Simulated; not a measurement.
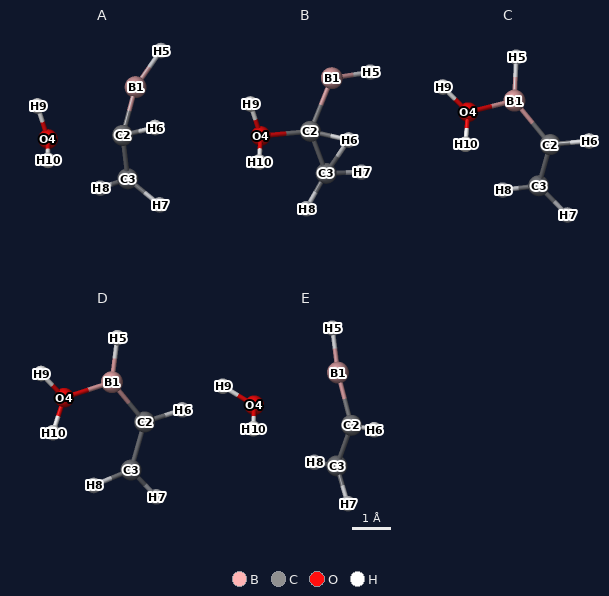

5 geometries from one relaxation of C₂H₆BO (charge +1), in shuffled order. A ball-and-stick model, seen at a tilt.



Computed with RKS PBE-D4/def2-SVP. Set-up: force threshold 0.03 eV/Å; at most 250 steps.

Order the frames from highest to lowest energy.

B, A, E, C, D. They are steps 0, 7, 13, 20, 31, at +744.9 kJ/mol, +307.0 kJ/mol, +208.6 kJ/mol, +16.8 kJ/mol relative to the last. The largest move after the best rigid fit is that of H5, 1.70 Å. By element the largest moves are H 1.70 Å, C 1.08 Å, B 0.77 Å, O 0.62 Å. Near-neighbour distances that change, for instance: B1–O4 2.558 → 1.479 Å, C2–O4 1.512 → 2.574 Å, C3–H6 1.276 → 2.116 Å, C2–H6 1.060 → 1.105 Å. New bonds form: B1–O4 (2.56 → 1.48 Å). Bonds break: C2–O4 (1.51 → 2.57 Å). Among the angles between lasting bonds that change: C3–C2–H6 63.7° → 117.9°, B1–C2–H6 81.0° → 116.3°, C2–B1–H5 117.4° → 131.3°. Over 29 accepted moves (31 points after the start) the energy falls by 744.9 kJ/mol. Largest force component: 6 eV/Å at the start, 0.023 eV/Å at the end. The line search rejected the trial steps at points 25, 28 of the run, counted from 0. The run took 32 s on 2 threads of AMD EPYC 7B13 (shared host).
